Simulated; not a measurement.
## Nudged elastic band of C₂H₉OPSi

C₂H₉OPSi, computed with RKS PBE/def2-SVP.

It belongs to a series of runs on one base structure; here: band between the two ends.

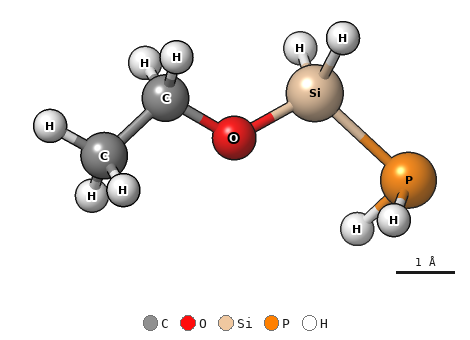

Figure 1. The structure as given in the input (ball-and-stick view, seen at a tilt).

## Input
```yaml
crystal:
  periodic: [false, false, false]
  atoms:
    - { symbol: C, position_ang: [-1.045887, -0.223415, 2.078642] }
    - { symbol: C, position_ang: [0.073322, -0.621274, 1.130565] }
    - { symbol: O, position_ang: [-0.067563, 0.09599, -0.093691] }
    - { symbol: Si, position_ang: [1.000031, -0.071481, -1.38576] }
    - { symbol: P, position_ang: [0.355525, 1.251171, -3.108731] }
    - { symbol: H, position_ang: [-2.034218, -0.452313, 1.632303] }
    - { symbol: H, position_ang: [-1.008922, 0.863805, 2.290759] }
    - { symbol: H, position_ang: [-0.95847, -0.771695, 3.038381] }
    - { symbol: H, position_ang: [1.065345, -0.404634, 1.595745] }
    - { symbol: H, position_ang: [0.042828, -1.721431, 0.94061] }
    - { symbol: H, position_ang: [1.035147, -1.501659, -1.869043] }
    - { symbol: H, position_ang: [2.399609, 0.322829, -0.978556] }
    - { symbol: H, position_ang: [0.146458, 2.382169, -2.240348] }
    - { symbol: H, position_ang: [-1.016305, 0.822638, -3.002077] }
basis:
  gaussian: { orbitals: def2-SVP }
hamiltonian:
  xc: pbe
neb:
  order_check: false
  images: 9
  f_tol: 0.05
  max_iterations: 57
  initial_path: idpp
  final_atoms:
    - { symbol: C, position_ang: [-0.90287052, -0.74118124, 1.85513485] }
    - { symbol: C, position_ang: [0.24900583, 0.12627613, 1.36093789] }
    - { symbol: O, position_ang: [0.0515036, 0.5900608, 0.02750334] }
    - { symbol: Si, position_ang: [0.44749666, -0.2818978, -1.35723238] }
    - { symbol: P, position_ang: [0.48758848, 1.089754, -3.16094453] }
    - { symbol: H, position_ang: [-0.99254014, -1.67595708, 1.26408769] }
    - { symbol: H, position_ang: [-1.86359861, -0.19380238, 1.77682896] }
    - { symbol: H, position_ang: [-0.74989158, -1.02426764, 2.91683564] }
    - { symbol: H, position_ang: [0.3451425, 1.0293506, 2.00255954] }
    - { symbol: H, position_ang: [1.21444588, -0.42924313, 1.44568799] }
    - { symbol: H, position_ang: [-0.5491045, -1.37651605, -1.65072144] }
    - { symbol: H, position_ang: [1.80789652, -0.91605806, -1.18692567] }
    - { symbol: H, position_ang: [1.22659721, 2.10373584, -2.45228365] }
    - { symbol: H, position_ang: [-0.78477133, 1.670446, -2.81266922] }
```

Machine: 2 threads of Arm Neoverse V1, 24 GiB of memory available, shared host.

Launch command:
```bash
dft run input.yaml --threads 2 --pin off --max-ram 3072MiB --backend cpu --events-out ev --progress --plain --runs-dir out
```

## What the program printed
```
Engine: dft, aarch64-unknown-linux-gnu
Functional definition: PBE
  parameter kappa = 0.804
  parameter beta = 0.06672455060314922
  exchange = pbe_x(kappa = kappa, mu = beta*pi^2/3)
  correlation = pbe_c(beta = beta)
1384 factors; their error is unknown
mean field evaluation 1: about -21403.6806 eV, gradient 6.2e1 eV
mean field evaluation 2: about -21374.3628 eV, gradient 1.3e2 eV
mean field evaluation 4: about -21412.4634 eV, gradient 9.5e0 eV
mean field evaluation 8: about -21412.6462 eV, gradient 1.5e-1 eV
mean field evaluation 16: about -21412.5776 eV, gradient 3.0e-4 eV
mean field -21412.57755090 eV, -786.8977110293 hartree, gradient 2.4e-5 eV, S^2 0.000000; 0 other end points of the search recorded, 0 dependent functions left out
the calculation of the forces begins
reference -21412.57759011 eV, -786.8977124701 hartree; 29, 29 occupied and 94, 94 virtual orbitals, 1384 factors
1384 factors; their error is unknown
mean field evaluation 32: about -21412.5563 eV, gradient 7.6e-3 eV
mean field -21412.55633276 eV, -786.8969312768 hartree, gradient 2.3e-5 eV, S^2 0.000000; 0 other end points of the search recorded, 0 dependent functions left out
[... from here on the field's lines of each further geometry are left out, up to the last ...]
NEB iter   1: max|band force component| = 6.026e-1 eV/Å  barrier→ = 0.0727 eV  barrier← = 0.0515 eV  Δτ_max = 0.0986 Å  (313 SCF iters)
NEB iter   2: max|band force component| = 2.435e-1 eV/Å  barrier→ = 0.0484 eV  barrier← = 0.0272 eV  CI = image 6  Δτ_max = 0.0421 Å  (267 SCF iters)
NEB iter   3: max|band force component| = 1.365e-1 eV/Å  barrier→ = 0.0359 eV  barrier← = 0.0147 eV  CI = image 6  Δτ_max = 0.0103 Å  (275 SCF iters)
NEB iter   4: max|band force component| = 6.480e-2 eV/Å  barrier→ = 0.0351 eV  barrier← = 0.0139 eV  CI = image 6  Δτ_max = 0.0278 Å  (256 SCF iters)
NEB iter   5: max|band force component| = 5.286e-2 eV/Å  barrier→ = 0.0340 eV  barrier← = 0.0128 eV  CI = image 6  Δτ_max = 0.0344 Å  (275 SCF iters)
NEB iter   6: max|band force component| = 6.209e-2 eV/Å  barrier→ = 0.0332 eV  barrier← = 0.0120 eV  CI = image 6  Δτ_max = 0.0172 Å  (274 SCF iters)
NEB iter   7: max|band force component| = 3.470e-2 eV/Å  barrier→ = 0.0328 eV  barrier← = 0.0116 eV  CI = image 6  Δτ_max = 0.0172 Å  (267 SCF iters)
the calculation of the forces begins
reference -21412.55465868 eV, -786.8968697557 hartree; 29, 29 occupied and 94, 94 virtual orbitals, 1384 factors
1384 factors; their error is unknown
mean field evaluation 768: about -21412.5451 eV, gradient 4.8e-2 eV
mean field -21412.54509186 eV, -786.8965181817 hartree, gradient 1.5e-5 eV, S^2 0.000000; 1 other end points of the search recorded, 0 dependent functions left out
the calculation of the forces begins
reference -21412.54513056 eV, -786.8965196036 hartree; 29, 29 occupied and 94, 94 virtual orbitals, 1384 factors
NEB iter   8: max|band force component| = 3.497e-2 eV/Å  barrier→ = 0.0325 eV  barrier← = 0.0112 eV  CI = image 6  Δτ_max = 0.0000 Å  (296 SCF iters)
```

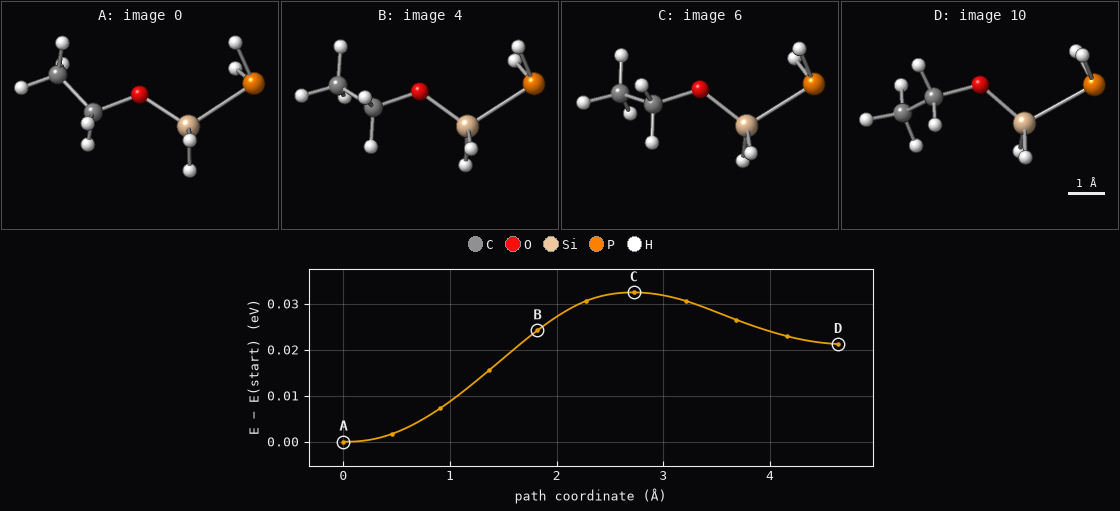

Figure 2. Images of the last band (counted from 0; ball-and-stick, seen at a tilt) above the energy along the path; the line is a cubic interpolation that uses the forces. The highest image is number 6, 0.032 eV above the start and 0.011 eV above the end (the climbing image); the end lies 0.021 eV above the start. The path is 4.64 Å long. The band converged in 8 iterations.

```
Total energy: -21412.54513056 eV, -786.8965196036 hartree
Atom 0 at    -1.085215    -0.634574     1.883894 Å, force    -0.002308     0.000823     0.003578 eV/Å
Atom 1 at     0.265389    -0.252210     1.296434 Å, force    -0.002679     0.005615    -0.019617 eV/Å
Atom 2 at     0.099808     0.411670     0.041821 Å, force    -0.003357     0.002903     0.015437 eV/Å
Atom 3 at     0.747997    -0.149251    -1.406024 Å, force     0.027550     0.006722    -0.005333 eV/Å
Atom 4 at     0.412432     1.371395    -3.052339 Å, force    -0.021749    -0.012120     0.002120 eV/Å
Atom 5 at    -1.609247    -1.367397     1.237591 Å, force    -0.000707     0.000120    -0.002973 eV/Å
Atom 6 at    -1.730978     0.261105     1.980221 Å, force    -0.001642    -0.000538     0.000648 eV/Å
Atom 7 at    -0.961427    -1.084681     2.890274 Å, force    -0.000978    -0.001746    -0.001351 eV/Å
Atom 8 at     0.799248     0.442810     1.983754 Å, force     0.000894    -0.001515     0.003787 eV/Å
Atom 9 at     0.911397    -1.157420     1.197741 Å, force     0.001710    -0.004080     0.003156 eV/Å
Atom 10 at     0.115792    -1.453294    -1.829899 Å, force    -0.001425     0.003331     0.000939 eV/Å
Atom 11 at     2.234502    -0.376554    -1.268806 Å, force    -0.000691    -0.004031     0.002815 eV/Å
Atom 12 at     0.775752     2.467909    -2.190544 Å, force     0.004562    -0.002081    -0.001111 eV/Å
Atom 13 at    -0.988549     1.491191    -2.735321 Å, force     0.000819     0.006598    -0.002095 eV/Å
Dipole moment:    -0.028606    -0.109453     0.311923 e Å
this run last wrote the band of iteration 8 to [file]; this run last wrote the band within `neb.f_tol` of iteration 7 to [file]
```

## The last band as extended XYZ (Å, eV, eV/Å)
```
14
Properties=species:S:1:pos:R:3:forces:R:3 image=0 energy=-21412.57755
C    -1.0459   -0.2234    2.0786    0.0009   0.0010  -0.0039
C     0.0733   -0.6213    1.1306    0.0046  -0.0077   0.0085
O    -0.0676    0.0960   -0.0937   -0.0091   0.0131  -0.0118
Si    1.0000   -0.0715   -1.3858    0.0032  -0.0017  -0.0014
P     0.3555    1.2512   -3.1087   -0.0024   0.0008   0.0025
H    -2.0342   -0.4523    1.6323   -0.0009  -0.0010  -0.0004
H    -1.0089    0.8638    2.2908    0.0000   0.0011   0.0002
H    -0.9585   -0.7717    3.0384   -0.0004   0.0003   0.0007
H     1.0653   -0.4046    1.5957    0.0056   0.0017   0.0049
H     0.0428   -1.7214    0.9406   -0.0012  -0.0073   0.0013
H     1.0351   -1.5017   -1.8690   -0.0015   0.0006   0.0001
H     2.3996    0.3228   -0.9786   -0.0017   0.0003   0.0008
H     0.1465    2.3822   -2.2403    0.0025   0.0005   0.0000
H    -1.0163    0.8226   -3.0021    0.0004  -0.0017  -0.0014
14
Properties=species:S:1:pos:R:3:forces:R:3 image=1 energy=-21412.57588
C    -1.0786   -0.2851    2.0547   -0.0001   0.0021   0.0027
C     0.1134   -0.5678    1.1554    0.0011   0.0013  -0.0101
O    -0.0489    0.1318   -0.0777   -0.0053  -0.0015   0.0098
Si    0.9717   -0.0942   -1.3985    0.0000  -0.0028  -0.0042
P     0.3695    1.2767   -3.0988    0.0002   0.0026  -0.0010
H    -2.0174   -0.6353    1.5811   -0.0008   0.0032  -0.0012
H    -1.1739    0.8030    2.2424    0.0018   0.0011   0.0013
H    -0.9636   -0.8006    3.0297   -0.0008  -0.0003  -0.0010
H     1.0584   -0.2464    1.6560    0.0013  -0.0037   0.0007
H     0.2044   -1.6665    0.9745   -0.0027  -0.0034   0.0012
H     0.9021   -1.5219   -1.8843    0.0041   0.0002   0.0002
H     2.4045    0.2093   -1.0305   -0.0007   0.0045  -0.0007
H     0.2723    2.4163   -2.2221   -0.0007   0.0011  -0.0017
H    -1.0269    0.9513   -2.9530    0.0026  -0.0045   0.0041
14
Properties=species:S:1:pos:R:3:forces:R:3 image=2 energy=-21412.57028
C    -1.1012   -0.3513    2.0298    0.0009   0.0031   0.0042
C     0.1492   -0.5084    1.1805   -0.0001   0.0029  -0.0175
O    -0.0302    0.1753   -0.0599   -0.0061  -0.0037   0.0158
Si    0.9369   -0.1133   -1.4084   -0.0020  -0.0040  -0.0055
P     0.3833    1.3001   -3.0904    0.0013   0.0034  -0.0009
H    -1.9764   -0.8107    1.5284   -0.0026   0.0057  -0.0018
H    -1.3245    0.7215    2.1957    0.0026   0.0028   0.0025
H    -0.9668   -0.8381    3.0171   -0.0013  -0.0002  -0.0020
H     1.0348   -0.0899    1.7159    0.0028  -0.0065   0.0008
H     0.3607   -1.5921    1.0102   -0.0045  -0.0068   0.0020
H     0.7592   -1.5325   -1.8915    0.0076  -0.0002   0.0001
H     2.3970    0.0931   -1.0826   -0.0004   0.0087  -0.0012
H     0.3934    2.4404   -2.2092   -0.0017   0.0027  -0.0041
H    -1.0285    1.0766   -2.9068    0.0036  -0.0079   0.0076
14
Properties=species:S:1:pos:R:3:forces:R:3 image=3 energy=-21412.56207
C    -1.1128   -0.4220    2.0027    0.0006   0.0035   0.0051
C     0.1819   -0.4453    1.2068   -0.0022   0.0060  -0.0238
O    -0.0095    0.2274   -0.0389   -0.0040  -0.0068   0.0201
Si    0.8955   -0.1274   -1.4141   -0.0042  -0.0047  -0.0066
P     0.3972    1.3223   -3.0827    0.0027   0.0033   0.0008
H    -1.9122   -0.9747    1.4699   -0.0044   0.0066  -0.0018
H    -1.4567    0.6211    2.1509    0.0021   0.0041   0.0031
H    -0.9682   -0.8879    2.9988   -0.0013   0.0002  -0.0026
H     0.9959    0.0605    1.7781    0.0041  -0.0076   0.0008
H     0.5111   -1.5008    1.0475   -0.0048  -0.0093   0.0022
H     0.6053   -1.5301   -1.8905    0.0098  -0.0009   0.0002
H     2.3756   -0.0252   -1.1321    0.0006   0.0114  -0.0018
H     0.5057    2.4571   -2.2009   -0.0020   0.0040  -0.0062
H    -1.0220    1.1958   -2.8669    0.0030  -0.0097   0.0106
14
Properties=species:S:1:pos:R:3:forces:R:3 image=4 energy=-21412.55336
C    -1.1140   -0.4944    1.9700   -0.0020   0.0038   0.0036
C     0.2119   -0.3805    1.2352   -0.0022   0.0093  -0.0292
O     0.0182    0.2851   -0.0148   -0.0031  -0.0069   0.0243
Si    0.8501   -0.1377   -1.4161   -0.0055  -0.0066  -0.0084
P     0.4072    1.3426   -3.0737    0.0037   0.0027   0.0030
H    -1.8280   -1.1234    1.4013   -0.0043   0.0057  -0.0016
H    -1.5692    0.5074    2.1023    0.0007   0.0036   0.0034
H    -0.9688   -0.9477    2.9718   -0.0010  -0.0001  -0.0018
H     0.9424    0.2014    1.8445    0.0048  -0.0067   0.0019
H     0.6547   -1.3954    1.0903   -0.0032  -0.0105   0.0028
H     0.4451   -1.5151   -1.8826    0.0093  -0.0018   0.0011
H     2.3416   -0.1450   -1.1799    0.0012   0.0120  -0.0030
H     0.6076    2.4666   -2.1941   -0.0009   0.0053  -0.0077
H    -1.0119    1.3067   -2.8254    0.0022  -0.0101   0.0116
14
Properties=species:S:1:pos:R:3:forces:R:3 image=5 energy=-21412.54697
C    -1.1047   -0.5664    1.9307   -0.0059   0.0028   0.0035
C     0.2397   -0.3155    1.2655    0.0014   0.0126  -0.0331
O     0.0549    0.3472    0.0122   -0.0035  -0.0035   0.0274
Si    0.8013   -0.1444   -1.4137   -0.0075  -0.0099  -0.0101
P     0.4126    1.3597   -3.0638    0.0049   0.0022   0.0056
H    -1.7260   -1.2556    1.3239   -0.0024   0.0036  -0.0025
H    -1.6611    0.3851    2.0463   -0.0009   0.0017   0.0022
H    -0.9667   -1.0144    2.9360   -0.0007  -0.0007  -0.0021
H     0.8753    0.3301    1.9143    0.0043  -0.0044   0.0042
H     0.7895   -1.2791    1.1405   -0.0003  -0.0095   0.0042
H     0.2803   -1.4876   -1.8651    0.0064  -0.0024   0.0032
H     2.2946   -0.2651   -1.2246    0.0009   0.0108  -0.0049
H     0.6974    2.4694   -2.1894    0.0016   0.0064  -0.0092
H    -1.0003    1.4073   -2.7840    0.0017  -0.0096   0.0115
14
Properties=species:S:1:pos:R:3:forces:R:3 image=6 energy=-21412.54509
C    -1.0852   -0.6346    1.8839   -0.0023   0.0008   0.0036
C     0.2654   -0.2522    1.2964   -0.0027   0.0056  -0.0196
O     0.0998    0.4117    0.0418   -0.0034   0.0029   0.0154
Si    0.7480   -0.1493   -1.4060    0.0276   0.0067  -0.0053
P     0.4124    1.3714   -3.0523   -0.0217  -0.0121   0.0021
H    -1.6092   -1.3674    1.2376   -0.0007   0.0001  -0.0030
H    -1.7310    0.2611    1.9802   -0.0016  -0.0005   0.0006
H    -0.9614   -1.0847    2.8903   -0.0010  -0.0017  -0.0014
H     0.7992    0.4428    1.9838    0.0009  -0.0015   0.0038
H     0.9114   -1.1574    1.1977    0.0017  -0.0041   0.0032
H     0.1158   -1.4533   -1.8299   -0.0014   0.0033   0.0009
H     2.2345   -0.3766   -1.2688   -0.0007  -0.0040   0.0028
H     0.7758    2.4679   -2.1905    0.0046  -0.0021  -0.0011
H    -0.9885    1.4912   -2.7353    0.0008   0.0066  -0.0021
14
Properties=species:S:1:pos:R:3:forces:R:3 image=7 energy=-21412.54694
C    -1.0491   -0.7105    1.8478    0.0026   0.0012   0.0035
C     0.2788   -0.1831    1.3220   -0.0024   0.0101  -0.0247
O     0.1142    0.4657    0.0598    0.0026   0.0069   0.0256
Si    0.6816   -0.1525   -1.3985   -0.0082  -0.0135  -0.0113
P     0.4232    1.3812   -3.0469    0.0003   0.0004   0.0059
H    -1.4653   -1.4915    1.1796    0.0008  -0.0020  -0.0044
H    -1.7894    0.1114    1.9183   -0.0048  -0.0032  -0.0020
H    -0.9221   -1.1516    2.8579   -0.0016  -0.0017  -0.0035
H     0.6982    0.5662    2.0301    0.0012   0.0007   0.0058
H     1.0256   -1.0107    1.2582    0.0034  -0.0032   0.0061
H    -0.0617   -1.4005   -1.8111   -0.0009  -0.0024   0.0057
H     2.1460   -0.5024   -1.2819   -0.0026   0.0060  -0.0043
H     0.8696    2.4530   -2.1930    0.0048   0.0043  -0.0088
H    -0.9626    1.5960   -2.7134    0.0049  -0.0035   0.0063
14
Properties=species:S:1:pos:R:3:forces:R:3 image=8 energy=-21412.55106
C    -1.0023   -0.7848    1.8152    0.0046   0.0020  -0.0003
C     0.2840   -0.1185    1.3438   -0.0036   0.0065  -0.0174
O     0.1178    0.5149    0.0751    0.0004   0.0064   0.0205
Si    0.6084   -0.1523   -1.3898   -0.0107  -0.0112  -0.0092
P     0.4318    1.3878   -3.0433    0.0026   0.0001   0.0061
H    -1.3075   -1.6040    1.1327    0.0017  -0.0025  -0.0032
H    -1.8279   -0.0463    1.8555   -0.0033  -0.0034  -0.0028
H    -0.8704   -1.2141    2.8297   -0.0009  -0.0015  -0.0023
H     0.5891    0.6712    2.0657    0.0003   0.0015   0.0044
H     1.1173   -0.8614    1.3156    0.0036  -0.0012   0.0051
H    -0.2316   -1.3424   -1.7871   -0.0015  -0.0022   0.0054
H     2.0446   -0.6091   -1.2910   -0.0027   0.0048  -0.0038
H     0.9640    2.4314   -2.2039    0.0048   0.0037  -0.0081
H    -0.9305    1.6982   -2.6892    0.0046  -0.0031   0.0055
14
Properties=species:S:1:pos:R:3:forces:R:3 image=9 energy=-21412.55462
C    -0.9450   -0.8602    1.7934    0.0033   0.0018  -0.0017
C     0.2761   -0.0588    1.3584   -0.0022   0.0026  -0.0089
O     0.0929    0.5537    0.0830   -0.0024   0.0041   0.0124
Si    0.5276   -0.1479   -1.3838   -0.0069  -0.0059  -0.0067
P     0.4441    1.3955   -3.0416    0.0029   0.0008   0.0028
H    -1.1374   -1.7118    1.1090    0.0015  -0.0017  -0.0012
H    -1.8480   -0.2173    1.8024   -0.0014  -0.0023  -0.0020
H    -0.7996   -1.2692    2.8144   -0.0002  -0.0006  -0.0010
H     0.4699    0.7610    2.0844   -0.0001   0.0010   0.0029
H     1.1853   -0.7076    1.3605    0.0025   0.0000   0.0034
H    -0.3923   -1.2785   -1.7767   -0.0010  -0.0010   0.0034
H     1.9311   -0.6982   -1.2887   -0.0018   0.0020  -0.0023
H     1.0672    2.4008   -2.2182    0.0030   0.0017  -0.0047
H    -0.8851    1.8091   -2.6678    0.0027  -0.0025   0.0034
14
Properties=species:S:1:pos:R:3:forces:R:3 image=10 energy=-21412.55633
C    -0.8407   -0.9821    1.7706    0.0057   0.0011  -0.0007
C     0.2349    0.0206    1.3693   -0.0035  -0.0012   0.0051
O     0.0014    0.5875    0.0823    0.0053   0.0000  -0.0029
Si    0.4719   -0.1166   -1.3728   -0.0064  -0.0032   0.0014
P     0.3996    1.4144   -3.0424    0.0010   0.0018  -0.0015
H    -0.8503   -1.8625    1.0953    0.0015  -0.0007   0.0009
H    -1.8440   -0.5122    1.7338   -0.0024   0.0002  -0.0008
H    -0.6664   -1.3483    2.8032   -0.0002  -0.0018   0.0007
H     0.2534    0.8654    2.0921   -0.0005   0.0031  -0.0013
H     1.2435   -0.4576    1.4119   -0.0004  -0.0031   0.0005
H    -0.4284   -1.2590   -1.7752    0.0001   0.0022   0.0008
H     1.8806   -0.6476   -1.2485    0.0009  -0.0012   0.0006
H     1.0492    2.4168   -2.2365    0.0000   0.0024   0.0013
H    -0.9178    1.8519   -2.6544   -0.0011   0.0004  -0.0041
```

## Summary

| quantity | value |
| --- | --- |
| outcome | converged |
| highest image above the start | 0.033 eV |
| highest image above the end | 0.011 eV |
| wall time | 3.5 min (CPU time 6.9 min) |
| peak memory | 0.17 GiB |

Whether the highest image is a saddle point, and of what order, was not checked.
